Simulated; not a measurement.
# C$_{4}$H$_{8}$O$_{2}$Si (SMILES C[SiH2]C(C=O)C=O): what the fields show

The calculation's input:

```
crystal:
  periodic: [false, false, false]
  atoms:
    - {symbol: C, position_ang: [-0.825240, 1.136869, -0.276575]}
    - {symbol: C, position_ang: [1.071638, -1.314948, -0.130403]}
    - {symbol: C, position_ang: [0.619679, -1.648543, 1.257301]}
    - {symbol: C, position_ang: [0.197488, -1.911432, -1.208161]}
    - {symbol: O, position_ang: [-0.545927, -1.687745, 1.586999]}
    - {symbol: O, position_ang: [0.565090, -2.101983, -2.341533]}
    - {symbol: Si, position_ang: [0.966950, 0.611211, -0.308211]}
    - {symbol: H, position_ang: [-1.332063, 0.700216, 0.598661]}
    - {symbol: H, position_ang: [-0.913199, 2.233353, -0.222444]}
    - {symbol: H, position_ang: [-1.353089, 0.798116, -1.182140]}
    - {symbol: H, position_ang: [1.655523, 0.950914, -1.585817]}
    - {symbol: H, position_ang: [1.733760, 1.182755, 0.840221]}
    - {symbol: H, position_ang: [2.131983, -1.562053, -0.314362]}
    - {symbol: H, position_ang: [1.440418, -1.845794, 1.997918]}
    - {symbol: H, position_ang: [-0.841079, -2.156414, -0.863796]}
basis:
  gaussian:
    orbitals: def2-SVPD
hamiltonian:
  xc: pbe0
output:
  forces: true
  orbitals: {seedname: orbitals}
```

Run with:

```sh
dft run input.yaml --threads 2 --pin off --max-ram 5220MiB --events-out events.jsonl --progress --plain --runs-dir runs
```

Geometry: r2SCAN-D4/def2-SVP.

Level of theory: isolated molecule in a Gaussian basis; Kohn-Sham density functional theory, functional PBE0.

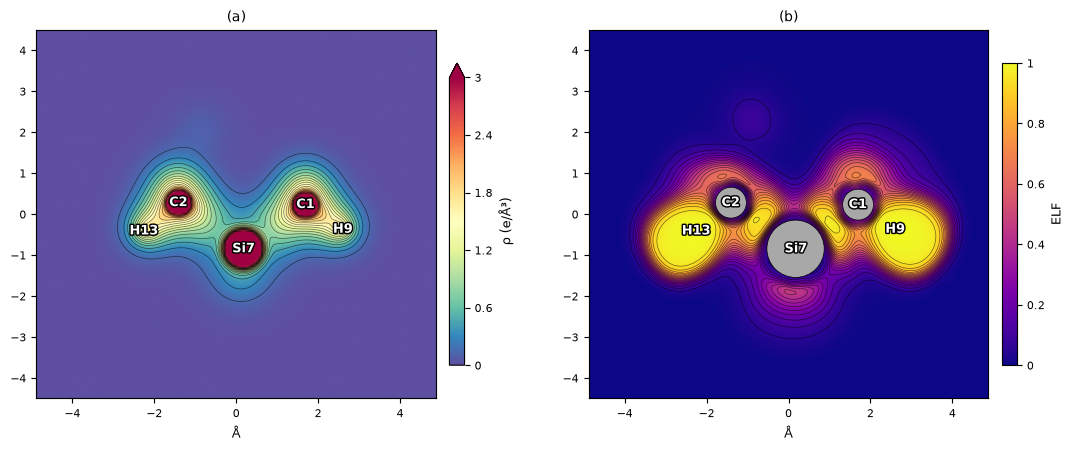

Figure 1. (a) total electron density; (b) electron localisation function on the plane of atoms C1, Si7 and C2. Grey discs cover the atomic cores in the ELF map.

> What do the fields say about this system?

- The plane passes through C, Si and H nuclei.
- C–Si (1.87 Å): ρ at the midpoint is about 0.97 e/Å³; the ELF peaks at about 1 between the atoms, as expected for a covalent bond.
- C–H (1.10 Å): ρ is about 1.9 e/Å³ halfway; the ELF climbs to about 1 towards the hydrogen, as it does in any bond to H; a covalent bond by its length.
- C–Si (1.94 Å): ρ at the midpoint is about 0.82 e/Å³; the ELF peaks at about 0.95 between the atoms: a covalent bond.

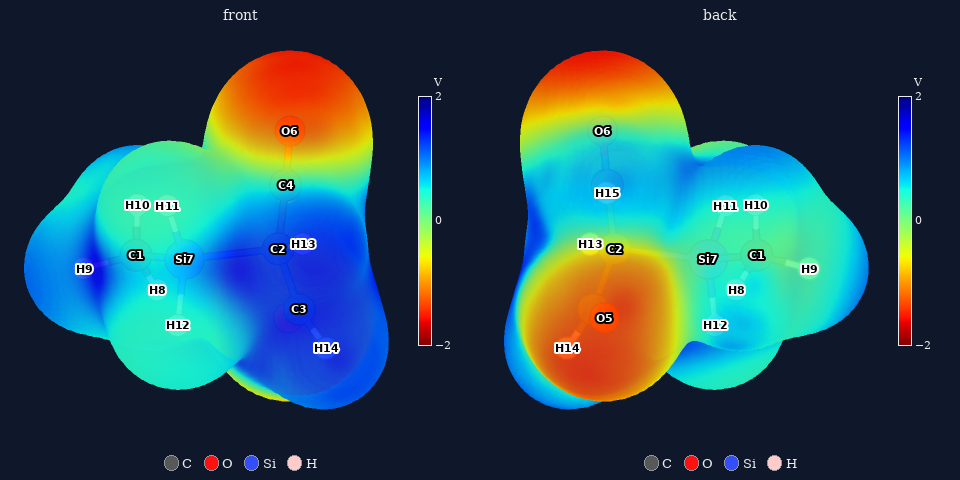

Figure 2. The molecular electrostatic potential painted on the density surface at 0.002 e/bohr³, seen from the front and from behind; red is negative and blue positive.

> Describe the electrostatic potential map.

The most negative region (about −1.5 V) lies over O6, the most positive (about +1.4 V) over Si7 and H13. O6 is a likely acceptor of a hydrogen bond.

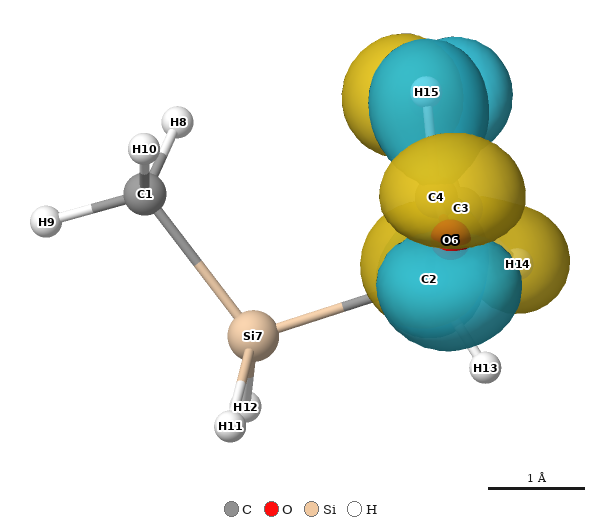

Figure 3. The HOMO at ±0.15 Å⁻³ᐟ² (yellow and cyan are the two phases), seen from one side.

> What is the character of this orbital?

By Hirshfeld shares it lies mainly on O6 (about 40 %), O5 (about 20 %), C2 (about 10 %), C4 (about 10 %) and C3 (about 5 %). Its energy is −7.53 eV.

The run behind this (15 atoms in its input) took 22 s of wall time on 2 threads of AMD EPYC (Zen 3). The host was shared, so the time is rough. The program was a development build.
